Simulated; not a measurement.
# Cs3Mg: structure types compared

Aim: relax 2 candidate structures of Cs3Mg by the same steps and rank them by energy.

Method: DFT PBE, scalar-relativistic, plane waves, PAW.

**1. The system as given**

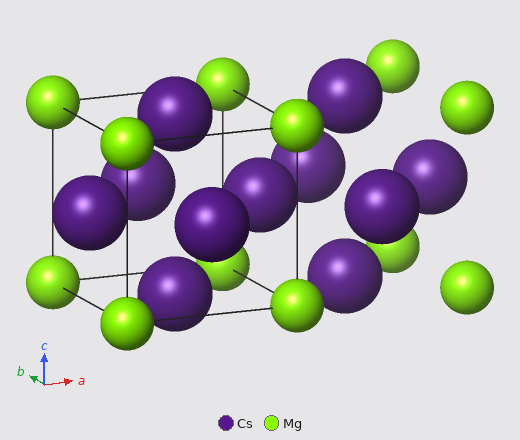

Start, viewed slightly off an axis; caesium purple, magnesium green. 2×1×1 cells are drawn. Atoms on the faces are drawn again on the opposite ones.

Coordinates:

```
CELL_PARAMETERS angstrom
5.33111 0.00000 0.00000
0.00000 5.33111 0.00000
0.00000 0.00000 5.33111
ATOMIC_POSITIONS crystal
Cs 0.00000 0.50000 0.50000
Cs 0.50000 0.00000 0.50000
Cs 0.50000 0.50000 0.00000
Mg 0.00000 0.00000 0.00000
```

This is candidate A: Cu3Au (L1_2) type (Pm-3m, No. 221).

**2. Probe: one point at the start (candidate A)**

File input.yaml:

```yaml
crystal:
  lattice:
    - [5.3311092103, 0.0, 0.0]
    - [0.0, 5.3311092103, 0.0]
    - [0.0, 0.0, 5.3311092103]
  atoms:
    - { symbol: Cs, position: [0.0, 0.5, 0.5] }
    - { symbol: Cs, position: [0.5, 0.0, 0.5] }
    - { symbol: Cs, position: [0.5, 0.5, 0.0] }
    - { symbol: Mg, position: [0.0, 0.0, 0.0] }
basis:
  ecutwfc: 420
kpoints:
  mp_grid: { grid: [4, 4, 4] }
hamiltonian:
  xc: pbe
scf:
  occupations: { method: gaussian, width: 0.1 }
  lower_state_search: "off"
output:
  forces: true
  stress: true
  eigenvalues: true
```

On the command line:

```
> dft run input.yaml --threads 1 --pin off --max-ram 2560MiB --backend cpu --events-out ev --progress --plain --runs-dir out
```

Log, shortened:

```text
[...]
SCF converged after 8 iterations
Free energy (F): -18933.180764 eV
[...]
E sigma→0 (E₀):  -18933.163858 eV
Entropy (-TS):   -0.033812 eV (-8.453 meV/atom)
Fermi energy:    8.528139 eV
[...]
--- Forces (eV/Å), atoms counted from 1 ---
  atom   1  Cs     0.00000000     0.00000000     0.00000000
  atom   2  Cs    -0.00000000    -0.00000000     0.00000000
  atom   3  Cs    -0.00000000    -0.00000000    -0.00000000
  atom   4  Mg    -0.00000000    -0.00000000    -0.00000000
[...]
--- Stress (GPa, compression-positive) ---
        7.099338      -0.000000       0.000000
       -0.000000       7.099338      -0.000000
       -0.000000      -0.000000       7.099338
  P = ⅓ Tr σ = 7.0993 GPa (70.993 kbar)
--- Band table (eV; the first three rows and the last of 10) ---
  k-point 0: bands = ["-67.6527", "-34.4117", "-34.4117", "-34.4117", "-15.4378", "-14.9039", "-14.9039", "-3.0455", "-3.0455", "-3.0455", "-1.7266", "-1.7266", "-1.7266", "-1.1710", "-1.1710", "-1.1710", "4.7960", "7.0843", "8.5089", "8.5089", "9.0038", "9.0038", "9.0038"]
[...]
```

Wall time 2.3 s (1 thread of Intel Xeon Platinum 8488C (Sapphire Rapids), shared host); peak memory 0.39 GiB.

The probe gives pressure 7.1 GPa, largest force 0.00 eV/Å, gap on this mesh none (metal). With stress or forces this large, a rough relaxation on a coarse mesh goes ahead of the careful one.

**3. A loose first relaxation (candidate A)**

input.yaml: that of step 2 with these lines changed.

```diff
@@ -23 +23,6 @@
   eigenvalues: true
+relax:
+  adjacent_minimum: "off"
+  f_tol: 0.04
+  max_steps: 70
+  cell: { stress_tol: 0.4 }
```

On the command line:

```
> dft run input.yaml --threads 1 --pin off --max-ram 2560MiB --backend cpu --events-out ev --progress --plain --runs-dir out
```

Log:

```text
Warning: RAYON_NUM_THREADS=1 ignored (pool sized by the plan → 1); use --threads N
Engine: dft, x86_64-unknown-linux-gnu
Pseudopotentials: kind: paw
Pseudopotential: Cs, paw, valence charge 9, recommended cutoff 420 eV (normal), Cs.paw
Pseudopotential: Mg, paw, valence charge 10, recommended cutoff 420 eV (normal), Mg.paw
Functional definition: PBE
  parameter kappa = 0.804
  parameter beta = 0.06672455060314922
  exchange = pbe_x(kappa = kappa, mu = beta*pi^2/3)
  correlation = pbe_c(beta = beta)
Crystal: 4 atoms, lattice volume = 151.514 Å³
Basis set: ecut = 420 eV, 2945 PW (Γ), exchange–correlation on 72×72×72 points (8 copies of the dense FFT grid, shifted against one another)
Bands: 23, of which v1, the nominal top of the filled ones, is band 19 counted from 1 (18 counted from 0)
Symmetry: 48 space group operations
Space group: Pm-3m (ITA 221), of the structure as read, at distance tolerance 5.3e-5 Å
k-points: 10 of 64
Non-local potential: Cs, projectors of the file, l = 0: 3, l = 1: 2, l = 2: 2, l = 3: 2
Non-local potential: Mg, projectors of the file, l = 0: 3, l = 1: 2, l = 2: 1
PAW form: soft (Blöchl's): semilocal exchange-correlation on the pseudo side does not see the compensation charge
PAW one-centre angular grid: Cs, 194 points (default); XC on 64 Gauss nodes
PAW one-centre angular grid: Mg, 110 points (default); XC on 64 Gauss nodes
Initial density: superposition of atomic densities (neutral atoms: chi_scale 0, normalization atom), corrected by the library's trained network
Initial wavefunctions: pseudopotential atomic-orbital guess
Functional: x = pbe(κ = 0.804, μ = 0.2195149727645171), c = pbe(β = 0.06672455060314922)
SCF iter   1: F=—  HF=-18933.193398 eV  |F-HF|=—  |Δ(HF+E_count)|=         —  Δρ=2.69e-3  dr2=5.42e-2  ethr=1.77e-3  ⟨swp⟩=8.2  Hψ=1190  notcnv=0
preconditioner: auto → Kerker (q_TF=auto, 2.157 Å⁻¹)  [metal: Δε(μ)=0.044 eV  Ē_g=9.504 eV  σ=0.100 eV  W_gap=0.24  n_scr=26 (ndim 8)  ℏωp=14.5 eV  f_vac=0.000  D(μ)=6.47/eV (n_scr^D=56)]
SCF iter   2: F=—  HF=-18933.186185 eV  |F-HF|=—  |Δ(HF+E_count)|=   7.21e-3  Δρ=1.78e-3  dr2=2.60e-2  ethr=1.46e-4  ⟨swp⟩=1.4  Hψ=314  notcnv=0
SCF iter   3: F=—  HF=-18933.180834 eV  |F-HF|=—  |Δ(HF+E_count)|=   5.35e-3  Δρ=4.57e-4  dr2=3.43e-4  ethr=7.03e-5  ⟨swp⟩=2.1  Hψ=283  notcnv=0
SCF iter   4: F=—  HF=-18933.180684 eV  |F-HF|=—  |Δ(HF+E_count)|=   1.50e-4  Δρ=1.92e-4  dr2=8.40e-5  ethr=9.27e-7  ⟨swp⟩=2.8  Hψ=422  notcnv=0
SCF iter   5: F=—  HF=-18933.180764 eV  |F-HF|=—  |Δ(HF+E_count)|=   8.05e-5  Δρ=5.51e-5  dr2=1.34e-5  ethr=2.27e-7  ⟨swp⟩=3.0  Hψ=426  notcnv=0
SCF iter   6: F=—  HF=-18933.180763 eV  |F-HF|=—  |Δ(HF+E_count)|=   8.38e-7  Δρ=2.37e-5  dr2=1.22e-6  ethr=3.62e-8  ⟨swp⟩=2.0  Hψ=406  notcnv=0
SCF iter   7: F=—  HF=-18933.180764 eV  |F-HF|=—  |Δ(HF+E_count)|=   2.08e-7  Δρ=7.43e-6  dr2=1.78e-7  ethr=3.30e-9  ⟨swp⟩=2.7  Hψ=389  notcnv=0
SCF iter   8: F=-18933.180764 eV  HF=-18933.180764 eV  |F-HF|=1.83e-9  |Δ(HF+E_count)|=   2.02e-8  Δρ=1.74e-6  dr2=8.81e-9  ethr=2.70e-10  ⟨swp⟩=5.1  Hψ=927  notcnv=0
SCF 1 converged in 8 iterations: F = -18933.180764 eV  dr2 = 8.81e-9
relax step   1: F+E_penalty+E_count = -18933.18076366 eV  Δ(F+E_penalty+E_count) = +0.000e0 eV  max|allowed force component| = 3.560e-29 eV/Å  Δτ_max = 0.0000 Å  P = +7.099 GPa  Ω = 151.514 Å³  (8 SCF iters, dr2 threshold 1.00e-7 eV, accepted)
Crystal: 4 atoms, lattice volume = 174.771 Å³
Basis set: ecut = 420 eV, 3407 PW (Γ), exchange–correlation on 72×72×72 points (8 copies of the dense FFT grid, shifted against one another)
Initial density: handed on by an earlier stage of this run
Initial wavefunctions: those handed on with the density
iter 1 solved again at ethr=8.14e-5 eV; its pass at ethr=3.10e-3 eV (dr2=3.01e-2 eV) is discarded
SCF iter   1: F=—  HF=-18934.027724 eV  |F-HF|=—  |Δ(HF+E_count)|=         —  Δρ=3.07e-3  dr2=3.19e-2  ethr=8.14e-5  ⟨swp⟩=1.8  Hψ=1441  notcnv=0
preconditioner: auto → Kerker (q_TF=auto, 2.106 Å⁻¹)  [metal: Δε(μ)=0.023 eV  Ē_g=9.462 eV  σ=0.100 eV  W_gap=0.13  n_scr=26 (ndim 8)  ℏωp=13.5 eV  f_vac=0.000  D(μ)=6.77/eV (n_scr^D=56)]
SCF iter   2: F=—  HF=-18934.020431 eV  |F-HF|=—  |Δ(HF+E_count)|=   7.29e-3  Δρ=1.93e-3  dr2=1.40e-2  ethr=8.14e-5  ⟨swp⟩=1.0  Hψ=230  notcnv=0
SCF iter   3: F=—  HF=-18934.015496 eV  |F-HF|=—  |Δ(HF+E_count)|=   4.94e-3  Δρ=4.70e-4  dr2=4.05e-4  ethr=3.79e-5  ⟨swp⟩=2.4  Hψ=365  notcnv=0
SCF iter   4: F=—  HF=-18934.015561 eV  |F-HF|=—  |Δ(HF+E_count)|=   6.50e-5  Δρ=1.24e-4  dr2=5.71e-5  ethr=1.09e-6  ⟨swp⟩=2.4  Hψ=402  notcnv=0
SCF iter   5: F=—  HF=-18934.015649 eV  |F-HF|=—  |Δ(HF+E_count)|=   8.81e-5  Δρ=3.57e-5  dr2=3.83e-6  ethr=1.54e-7  ⟨swp⟩=2.2  Hψ=345  notcnv=0
SCF iter   6: F=-18934.015650 eV  HF=-18934.015650 eV  |F-HF|=1.23e-7  |Δ(HF+E_count)|=   9.63e-7  Δρ=1.08e-5  dr2=3.00e-7  ethr=1.08e-9  ⟨swp⟩=4.7  Hψ=1227  notcnv=0
SCF 2 converged in 6 iterations: F = -18934.015650 eV  dr2 = 3.00e-7
relax step   2: F+E_penalty+E_count = -18934.01564968 eV  Δ(F+E_penalty+E_count) = -8.349e-1 eV  max|allowed force component| = 3.381e-30 eV/Å  Δτ_max = 0.0000 Å  P = +4.576 GPa  Ω = 174.771 Å³  energy of the carried Pulay correction = -1.449e-4 eV  (6 SCF iters, dr2 threshold 4.00e-7 eV, accepted)
Crystal: 4 atoms, lattice volume = 200.293 Å³
Basis set: ecut = 420 eV, 3887 PW (Γ), exchange–correlation on 72×72×72 points (8 copies of the dense FFT grid, shifted against one another)
iter 1 solved again at ethr=6.19e-5 eV; its pass at ethr=3.10e-3 eV (dr2=2.29e-2 eV) is discarded
SCF iter   1: F=—  HF=-18934.609708 eV  |F-HF|=—  |Δ(HF+E_count)|=         —  Δρ=2.41e-3  dr2=2.33e-2  ethr=6.19e-5  ⟨swp⟩=1.8  Hψ=1552  notcnv=0
preconditioner: auto → Kerker (q_TF=auto, 2.059 Å⁻¹)  [metal: Δε(μ)=0.040 eV  Ē_g=9.430 eV  σ=0.100 eV  W_gap=0.22  n_scr=26 (ndim 8)  ℏωp=12.6 eV  f_vac=0.000  D(μ)=6.66/eV (n_scr^D=56)]
SCF iter   2: F=—  HF=-18934.605488 eV  |F-HF|=—  |Δ(HF+E_count)|=   4.22e-3  Δρ=1.56e-3  dr2=1.10e-2  ethr=6.19e-5  ⟨swp⟩=1.0  Hψ=230  notcnv=0
SCF iter   3: F=—  HF=-18934.602770 eV  |F-HF|=—  |Δ(HF+E_count)|=   2.72e-3  Δρ=4.28e-4  dr2=4.93e-4  ethr=2.97e-5  ⟨swp⟩=2.0  Hψ=344  notcnv=0
SCF iter   4: F=—  HF=-18934.602870 eV  |F-HF|=—  |Δ(HF+E_count)|=   9.97e-5  Δρ=1.25e-4  dr2=6.04e-5  ethr=1.33e-6  ⟨swp⟩=2.5  Hψ=410  notcnv=0
SCF iter   5: F=—  HF=-18934.603045 eV  |F-HF|=—  |Δ(HF+E_count)|=   1.76e-4  Δρ=4.23e-5  dr2=7.30e-6  ethr=1.63e-7  ⟨swp⟩=2.0  Hψ=415  notcnv=0
SCF iter   6: F=—  HF=-18934.603047 eV  |F-HF|=—  |Δ(HF+E_count)|=   1.43e-6  Δρ=1.21e-5  dr2=5.44e-7  ethr=1.97e-8  ⟨swp⟩=2.7  Hψ=416  notcnv=0
SCF iter   7: F=-18934.603047 eV  HF=-18934.603047 eV  |F-HF|=1.37e-8  |Δ(HF+E_count)|=   7.08e-8  Δρ=2.93e-6  dr2=2.08e-8  ethr=1.08e-9  ⟨swp⟩=6.8  Hψ=1066  notcnv=0
SCF 3 converged in 7 iterations: F = -18934.603047 eV  dr2 = 2.08e-8
relax step   3: F+E_penalty+E_count = -18934.60304680 eV  Δ(F+E_penalty+E_count) = -5.874e-1 eV  max|allowed force component| = 1.259e-30 eV/Å  Δτ_max = 0.0000 Å  P = +2.903 GPa  Ω = 200.293 Å³  energy of the carried Pulay correction = -2.821e-4 eV  (7 SCF iters, dr2 threshold 4.00e-7 eV, accepted)
[... 11 lines left out ...]
relax step   4: F+E_penalty+E_count = -18934.98184922 eV  Δ(F+E_penalty+E_count) = -3.788e-1 eV  max|allowed force component| = 2.716e-30 eV/Å  Δτ_max = 0.0000 Å  P = +1.533 GPa  Ω = 228.187 Å³  energy of the carried Pulay correction = -4.114e-4 eV  (6 SCF iters, dr2 threshold 4.00e-7 eV, accepted)
[... 11 lines left out ...]
relax step   5: F+E_penalty+E_count = -18935.17130746 eV  Δ(F+E_penalty+E_count) = -1.895e-1 eV  max|allowed force component| = 2.184e-30 eV/Å  Δτ_max = 0.0000 Å  P = +0.527 GPa  Ω = 258.557 Å³  energy of the carried Pulay correction = -5.328e-4 eV  (6 SCF iters, dr2 threshold 4.00e-7 eV, accepted)
[... 11 lines left out ...]
relax step   6: F+E_penalty+E_count = -18935.20359945 eV  Δ(F+E_penalty+E_count) = -3.229e-2 eV  max|allowed force component| = 2.881e-29 eV/Å  Δτ_max = 0.0000 Å  P = +0.019 GPa  Ω = 277.916 Å³  energy of the carried Pulay correction = -6.017e-4 eV  (6 SCF iters, dr2 threshold 4.00e-7 eV, accepted)
[... 11 lines left out ...]
relax step   7: F+E_penalty+E_count = -18935.29495798 eV  Δ(F+E_penalty+E_count) = -9.136e-2 eV  max|allowed force component| = 2.464e-29 eV/Å  Δτ_max = 0.0000 Å  P = +0.438 GPa  Ω = 277.916 Å³  stress off target by 4.38e-1 GPa  SCF on the basis re-selected at this cell (its energy is not comparable with the rows above)  (6 SCF iters)
[... 12 lines left out ...]
relax step   8: F+E_penalty+E_count = -18935.32950523 eV  Δ(F+E_penalty+E_count) = -3.455e-2 eV  max|allowed force component| = 1.362e-30 eV/Å  Δτ_max = 0.0000 Å  P = +0.180 GPa  Ω = 296.243 Å³  energy of the carried Pulay correction = -1.196e-4 eV  (6 SCF iters, dr2 threshold 4.00e-7 eV, accepted)
[... 13 lines left out ...]
relax step   9: F+E_penalty+E_count = -18935.33808625 eV  Δ(F+E_penalty+E_count) = -8.581e-3 eV  max|allowed force component| = 1.109e-29 eV/Å  Δτ_max = 0.0000 Å  P = +0.021 GPa  Ω = 310.525 Å³  energy of the carried Pulay correction = -2.524e-4 eV  (8 SCF iters, accepted)
Basis set: ecut = 420 eV, 6043 PW (Γ), exchange–correlation on 96×96×96 points (8 copies of the dense FFT grid, shifted against one another)
iter 1 solved again at ethr=1.78e-6 eV; its pass at ethr=3.10e-3 eV (dr2=6.59e-4 eV) is discarded
SCF iter   1: F=—  HF=-18935.338249 eV  |F-HF|=—  |Δ(HF+E_count)|=         —  Δρ=2.75e-5  dr2=9.18e-8  ethr=1.78e-6  ⟨swp⟩=3.8  Hψ=1765  notcnv=0
eigensolver tolerance schedule: the retry pair's looser diagonalisation over-reported the residual by 7175.98 of it (diagonalisation noise at an unbounded share of the residual, at the tolerance the schedule requests for it); recorded, not acted on — ethr = c·dr2/N_el stays at c = 1.0e-1
preconditioner: auto → Kerker (q_TF=auto, 1.914 Å⁻¹)  [metal: Δε(μ)=0.014 eV  Ē_g=2.053 eV  σ=0.100 eV  W_gap=0.08  n_scr=32 (ndim 8)  ℏωp=4.7 eV  f_vac=0.000  D(μ)=5.32/eV (n_scr^D=26)]
SCF iter   2: F=—  HF=-18935.338267 eV  |F-HF|=—  |Δ(HF+E_count)|=   1.82e-5  Δρ=1.38e-5  dr2=2.33e-8  ethr=2.48e-10  ⟨swp⟩=3.5  Hψ=563  notcnv=0
SCF iter   3: F=-18935.338286 eV  HF=-18935.338285 eV  |F-HF|=1.25e-6  |Δ(HF+E_count)|=   1.81e-5  Δρ=3.55e-6  dr2=2.28e-9  ethr=6.92e-12  ⟨swp⟩=4.7  Hψ=1130  notcnv=0
SCF 10 converged in 3 iterations: F = -18935.338286 eV  dr2 = 2.28e-9
relax step  10: F+E_penalty+E_count = -18935.33828634 eV  Δ(F+E_penalty+E_count) = -2.001e-4 eV  max|allowed force component| = 2.437e-29 eV/Å  Δτ_max = 0.0000 Å  P = +0.022 GPa  Ω = 310.525 Å³  stress off target by 2.18e-2 GPa  SCF on the basis re-selected at this cell (its energy is not comparable with the rows above)  (3 SCF iters)
basis re-selected at this cell: Δ(F+E_penalty+E_count) = -2.001e-4 eV, ΔP = +0.001 GPa vs the last step (what re-selecting the basis moved, of the pressure what is left beyond the Pulay correction that the steps carried, after the strain that the cell walked since its last selection, with what the two solves' SCF thresholds leave and, on support functions, any second-order correction that the steps lacked; it is no measure of the basis error at this ecutwfc). The dense FFT grid was sized anew with the basis: this SCF ran on 48×48×48 points, the steps before it on 45×45×45, so part of this shift can come from that change (see relax.cell in the input reference). This SCF's stress stands 2.18e-2 GPa from its target on what of the cell is left free (relax.cell.stress_tol is 4.00e-1 GPa) and its largest allowed force component is 2.44e-29 eV/Å (relax.f_tol is 4.00e-2 eV/Å): within both
SCF converged after 3 iterations
Free energy (F): -18935.338286 eV
Harris-Foulkes:  -18935.338285 eV  (|F-HF|=1.25e-6)
Internal energy: -18935.311683 eV  (E = F + TS)
E sigma→0 (E₀):  -18935.324985 eV
Entropy (-TS):   -0.026603 eV (-6.651 meV/atom)
Fermi energy:    3.158967 eV
--- Per-component energies (eV) ---
  E_band       = -635.781242
  E_kinetic    = 496.289126
  E_local      = -3000.281642  (includes V_loc(G=0)·N_el)
  E_nonlocal   = 187.553144
  E_hartree    = 1091.458493
  E_xc         = -546.287149
  E_vxc        = -409.330354  (∫ρ·V_xc dr)
  E_paw        = -15493.875252  (= ΣΔE_a)
  E_vpaw       = -92.929306  (= ΣTr[D̂ρ^β])
  E_aug_tail   = -0.000007  (compensation charges beyond the density's cutoff)
  E_ewald      = -1670.168396
  E_smearing   = -0.026603  (= −TS)
  E_closure    = -0.000000  (closes the sum)
  Σ components = -18935.338286   (vs F -18935.338286, Δ=0.00e0)
--- Forces (eV/Å), atoms counted from 1 ---
  atom   1  Cs     0.00000000     0.00000000     0.00000000
  atom   2  Cs    -0.00000000    -0.00000000    -0.00000000
  atom   3  Cs    -0.00000000     0.00000000    -0.00000000
  atom   4  Mg    -0.00000000     0.00000000     0.00000000
  max |Σ_I F_I| component: 6.24e-29 eV/Å
--- Stress (GPa, compression-positive) ---
        0.021777       0.000000       0.000000
        0.000000       0.021777      -0.000000
        0.000000      -0.000000       0.021777
  P = ⅓ Tr σ = 0.0218 GPa (0.218 kbar)
--- Band table (eV; the first three rows and the last of 10) ---
  k-point 0: bands = ["-73.7099", "-40.4702", "-40.4702", "-40.4702", "-20.5375", "-20.5015", "-20.5015", "-7.5202", "-7.5202", "-7.5202", "-7.2871", "-7.2871", "-7.2871", "-7.2110", "-7.2110", "-7.2110", "0.3116", "2.4879", "3.8669", "3.8669", "4.2454", "4.2454", "4.2454"]
  k-point 1: bands = ["-73.7099", "-40.4702", "-40.4702", "-40.4702", "-20.5329", "-20.5061", "-20.5015", "-7.4972", "-7.4972", "-7.4825", "-7.2974", "-7.2974", "-7.2907", "-7.2623", "-7.2256", "-7.2256", "0.5100", "2.4643", "3.3034", "3.9365", "3.9365", "4.1684", "4.5705"]
  k-point 2: bands = ["-73.7099", "-40.4702", "-40.4702", "-40.4702", "-20.5255", "-20.5135", "-20.5014", "-7.4675", "-7.4675", "-7.4014", "-7.3569", "-7.3174", "-7.3174", "-7.2944", "-7.2373", "-7.2373", "0.7935", "2.0895", "3.5003", "3.7896", "3.7896", "4.6536", "4.7253"]
  k-point 9: bands = ["-73.7099", "-40.4702", "-40.4702", "-40.4702", "-20.5133", "-20.5133", "-20.5133", "-7.6677", "-7.4564", "-7.4564", "-7.4564", "-7.2560", "-7.2560", "-7.1848", "-7.1848", "-7.1848", "0.9051", "3.4443", "3.4443", "3.4443", "3.6100", "3.6100", "3.6100"]
--- Relaxed structure (8 steps of the walk, 8 accepted, 2 SCFs on fresh bases) ---
  F+E_penalty+E_count = -18935.33828634 eV   max|allowed force component| = 2.437e-29 eV/Å   (the final SCF, on the basis selected at the relaxed cell)
  cell:  # Å, volume = 310.5254 Å³
    - [6.771721036657606, -6.804952470168232e-33, 7.19013845904568e-33]
    - [-9.886440381187811e-33, 6.771721036657606, -1.283953296258157e-34]
    - [5.649394503535891e-33, -3.851859888774472e-34, 6.771721036657606]
  atoms:
    - { symbol: Cs, position: [-2.9653631798880703e-34, 0.49999999999999994, 0.49999999999999994] }
    - { symbol: Cs, position: [0.49999999999999994, 1.821365201859415e-34, 0.49999999999999994] }
    - { symbol: Cs, position: [0.49999999999999994, 0.49999999999999994, -9.031562984425128e-36] }
    - { symbol: Mg, position: [1.9116808317041956e-34, -4.515781492193979e-36, -9.031562984427911e-36] }
```

Run time: 32 s. Hardware: 1 thread of Intel Xeon Platinum 8488C (Sapphire Rapids), shared host; peak memory 0.51 GiB.

Step by step:

| step | energy from step 1 (eV/cell) | largest force component (eV/Å) | pressure (GPa) | volume (Å³) |
| --- | --- | --- | --- | --- |
| 1 | 0.0000 | 0.0000 | 7.10 | 151.51 |
| 2 | -0.8349 | 0.0000 | 4.58 | 174.77 |
| 3 | -1.4223 | 0.0000 | 2.90 | 200.29 |
| 4 | -1.8011 | 0.0000 | 1.53 | 228.19 |
| 5 | -1.9905 | 0.0000 | 0.53 | 258.56 |
| 6 | -2.0228 | 0.0000 | 0.02 | 277.92 |
| 7 | -2.1142 | 0.0000 | 0.44 | 277.92 |
| 8 | -2.1487 | 0.0000 | 0.18 | 296.24 |
| 9 | -2.1573 | 0.0000 | 0.02 | 310.53 |
| 10 | -2.1575 | 0.0000 | 0.02 | 310.53 |

Step 1 is the start. Steps 7, 10 each repeat the geometry before them on a plane-wave basis chosen anew, so the energy can jump there without any move.

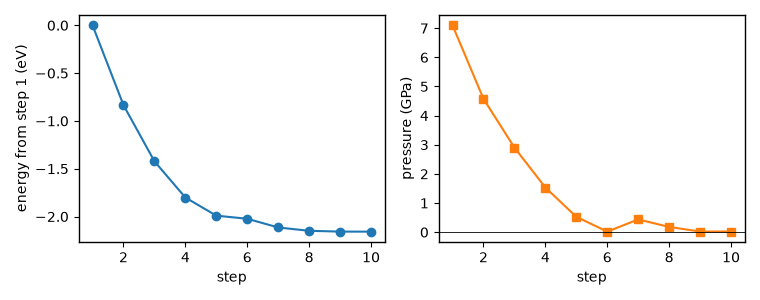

Energy and pressure along the relaxation.

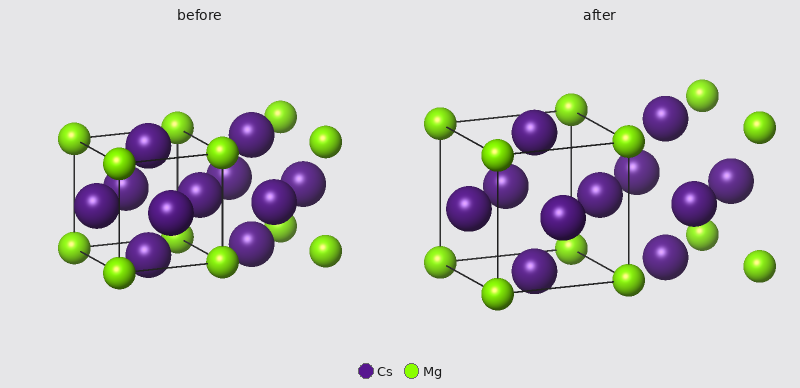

Before and after, at one scale.

|  | before | after | change |
| --- | --- | --- | --- |
| a (Å) | 5.331 | 6.772 | +27.0 % |
| b (Å) | 5.331 | 6.772 | +27.0 % |
| c (Å) | 5.331 | 6.772 | +27.0 % |
| volume (Å³/atom) | 37.88 | 77.63 | +104.9 % |
| shortest distance (Å) | 3.770 | 4.788 | +27.0 % |
| space group (0.01 Å) | Pm-3m | Pm-3m | same |

Forces and stress were held to the start's 48 operations: a distortion of lower symmetry was not tested.

(Part 1 of 3 ends here.)
